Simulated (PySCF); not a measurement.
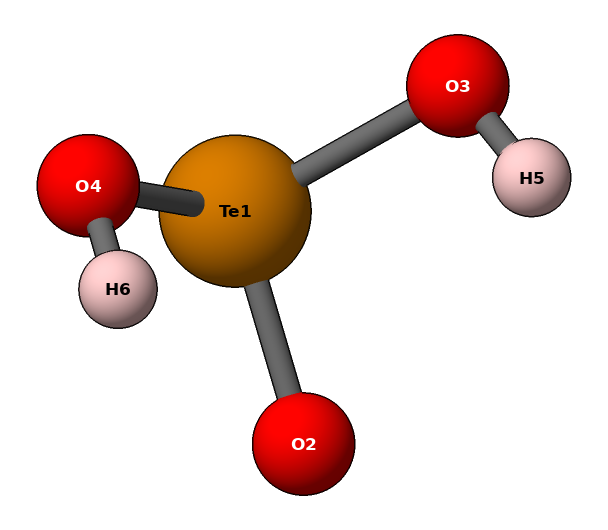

The questions are on Mulliken charges. The geometry was computed by an optimisation with PBE/def2-SVP with core potentials. Properties computed with RKS-based PBE, Te def2-SVP with ECP28, O def2-SVP, H def2-SVP; scalar-relativistic core potentials; density fitting (PySCF 2.14.0).

Give the Mulliken charges atom by atom.

```
atom  value (e)
 Te1       1.00
  O2      −0.54
  O3      −0.42
  O4      −0.42
  H5       0.19
  H6       0.19
```

Mulliken values depend strongly on the basis set and can even reverse the polarity of a bond.

The PySCF run behind this (6 atoms in its input) needed 2.5 min of wall time on 2 threads of Arm Neoverse N1. The host was shared, so the time is rough.
